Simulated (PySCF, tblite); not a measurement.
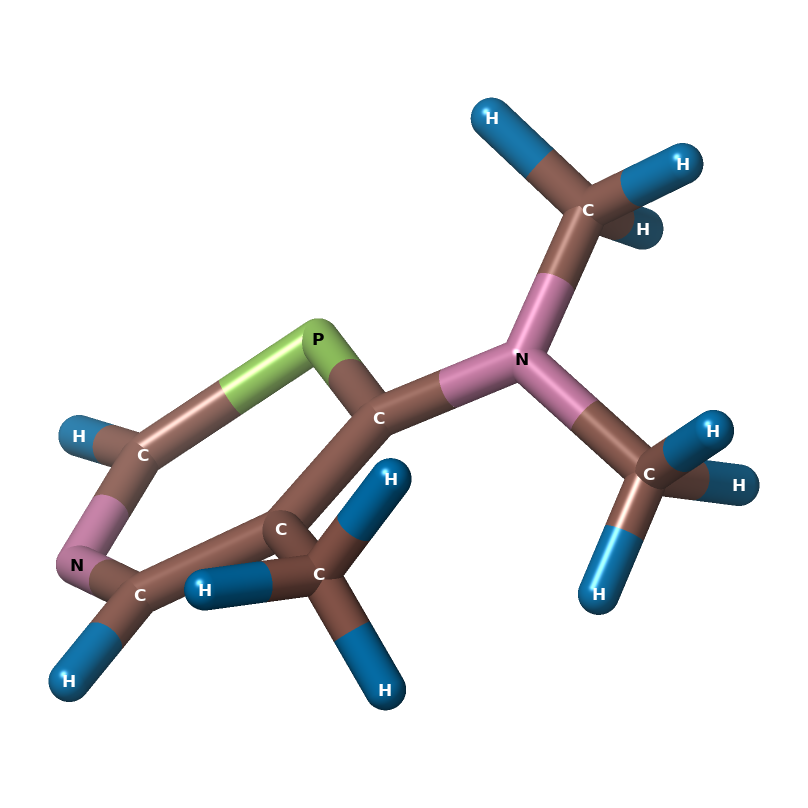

Stick drawing of a structure. Every bond is drawn as one stick, whatever its order.

The computed structure is the end point of a GFN2-xTB optimisation. A GFN2-xTB frequency run at this geometry shows a minimum.

Give the formula.

C₇H₁₁N₂P, 21 atoms: 7 carbon, 11 hydrogen, 2 nitrogen and 1 phosphorus.

Describe its rings.

Independent rings (smallest set): 1 of 6 members, 1 of them aromatic.

Give a SMILES string for it.

Cc1cncpc1N(C)C

More results for the same structure follow; atom numbers are the same in all pictures, views and colours differ.

## Geometry

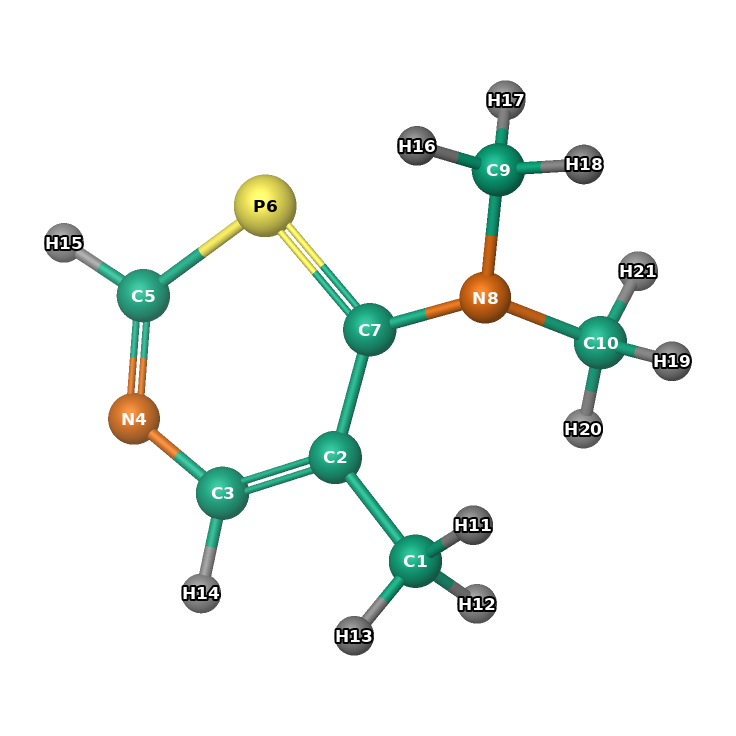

Atoms carry their numbers in the input. A GFN2-xTB frequency run at this geometry shows a minimum.

Describe the coordination of atom 4.

N4 has 2 neighbours (C3 at 1.32, C5 at 1.31 Å); the arrangement is bent.

How are the neighbours of atom 5 arranged?

C5 has 3 neighbours (N4 at 1.31, P6 at 1.74, H15 at 1.09 Å); the arrangement is trigonal planar.

Describe the coordination of atom 2.

C2 has 3 neighbours (C1 at 1.50, C3 at 1.39, C7 at 1.40 Å); the arrangement is trigonal planar.

What is the geometry at C10?

C10 has 4 neighbours (N8 at 1.45, H19 at 1.09, H20 at 1.08, H21 at 1.10 Å); the arrangement is tetrahedral.

Which bond is the longest?

P6–C7, 1.771 Å.

What is the dihedral angle C3–C2–C7–P6?

7° in size, that is syn (eclipsed).

## NMR shielding

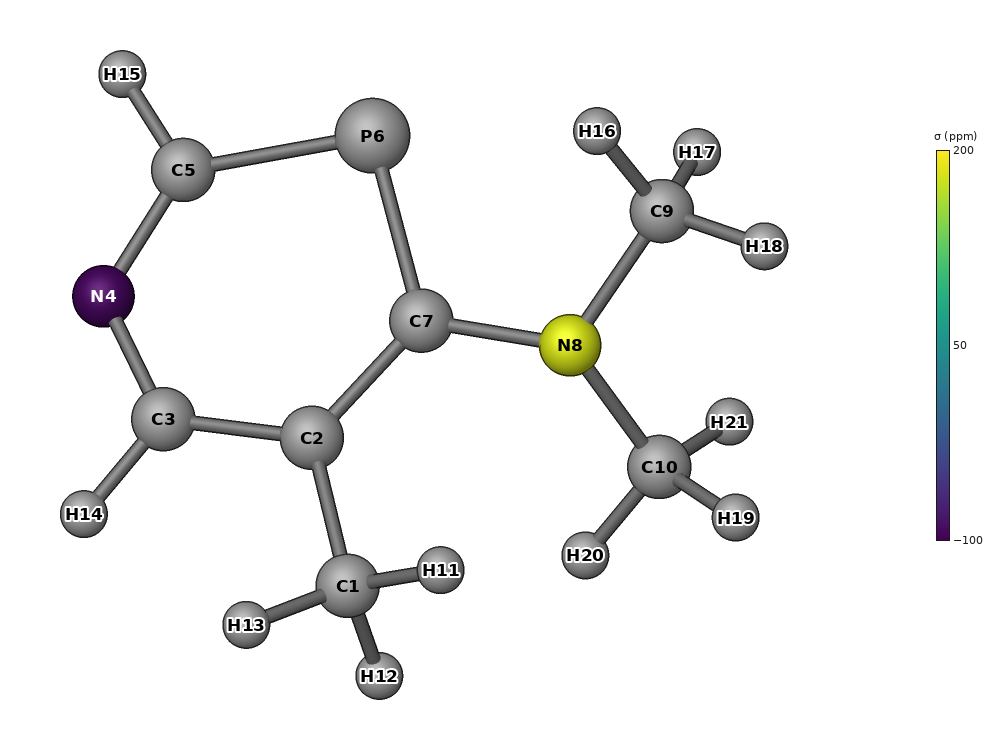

Atoms are coloured by their isotropic NMR shieldings (N only, the others grey). A GFN2-xTB frequency run at this geometry shows a minimum. Properties computed with GIAO PBE0/pcSseg-1 NMR shielding, non-relativistic, gas phase (PySCF 2.14.0).

Give the isotropic NMR shieldings of the N atoms atom by atom.

```
atom  σ (ppm)
  N4    −92.6
  N8    180.6
```

## Ring current

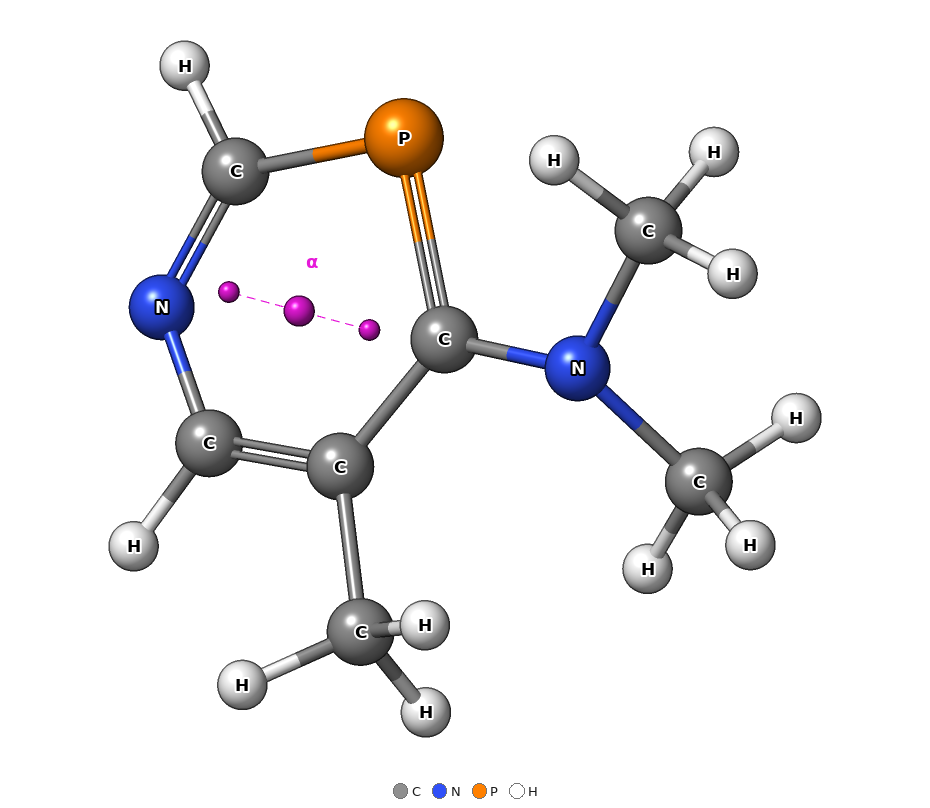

The small points mark where nucleus-independent chemical shifts (NICS) were computed: at the centre of each lettered ring and 1 Å above and below it. A GFN2-xTB frequency run at this geometry shows a minimum. Level of theory: GIAO PBE0/pcSseg-1 NMR shielding, non-relativistic, gas phase (PySCF 2.14.0).

Give NICS(0), NICS(1) and the out-of-plane component NICS(1)zz for each ring (means of the two sides).

```
ring  members  NICS(0)  NICS(1)  NICS(1)zz
   α     C4NP     −6.9    −10.1      −23.4
```

Values in ppm.

What do the values say about the ring currents?

Ring α: diatropic, as in an aromatic ring. NICS is one index among several.

## Electronic properties

A GFN2-xTB frequency run at this geometry shows a minimum. Properties computed with PBE0/pcSseg-1, gas phase (PySCF 2.14.0).

Estimate the HOMO energy (Kohn–Sham orbital).

−6.30 eV.

Estimate the HOMO–LUMO gap.

4.92 eV.

Give the dipole moment at this level.

3.80 D.

The geometry is semi-empirical. Around P such bond lengths and angles can be off by a tenth of an ångström or more and by several degrees, and values that hang on the shape move with them.

Time and hardware: one of the runs behind this, the PBE0/pcSseg-1 NMR shielding run (21 atoms in its input), took 3.3 min on one thread (processor not recorded).
